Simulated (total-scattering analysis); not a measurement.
# Chemical order in liquid Al₄₆Cu₅₄

The sample is liquid Al₄₆Cu₅₄ at 1270 K, 2400 atoms in a periodic box. The method: classical molecular dynamics, EAM Al-Cu potential (Cai and Ye, Phys. Rev. B 54, 8398 (1996)). The density is 4.94 g/cm³. All curves are averages over 8.0 ps. How it was made: 2400 atoms placed at random at 4.93 g/cm³, melted at 1830 K for 8 ps, cooled at 200 K/ps. Whether it lies above its melting point isn't tested.

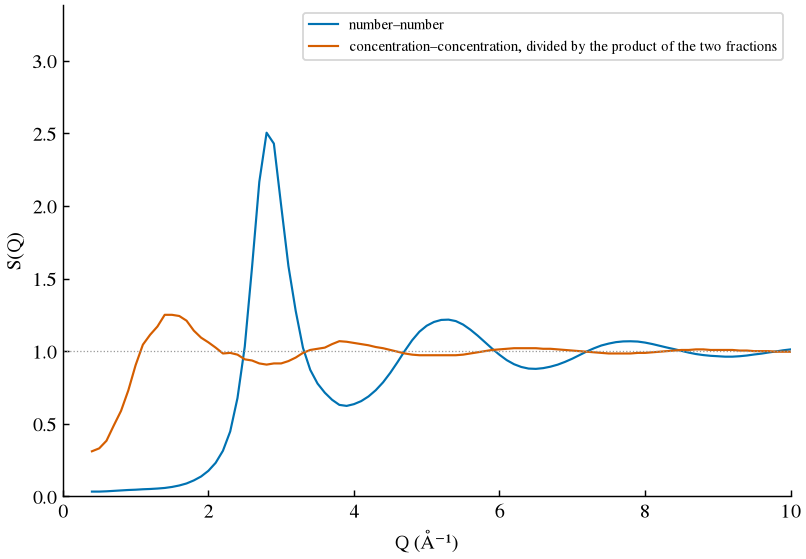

The number–number function only asks where atoms sit, not which kind they are. It is highest at 2.83 Å⁻¹. The concentration function asks how Al and Cu are spread over those places. It would be 1 at every Q in a random mix; here it lies between 0.31 and 1.25. Counted within 3.7 Å, 58 % of the neighbours of Al are Cu, which makes up 55 % of all atoms, and 50 % of those of Cu are Al (46 % of all atoms): unlike neighbours are preferred.

Values given without a source come from calculations.

The run (LAMMPS, dynamics of 12978 steps in all, Al91Cu109, 2400 atoms) took 49 s on 1 thread of Intel Xeon 6975P-C (Granite Rapids), shared host.
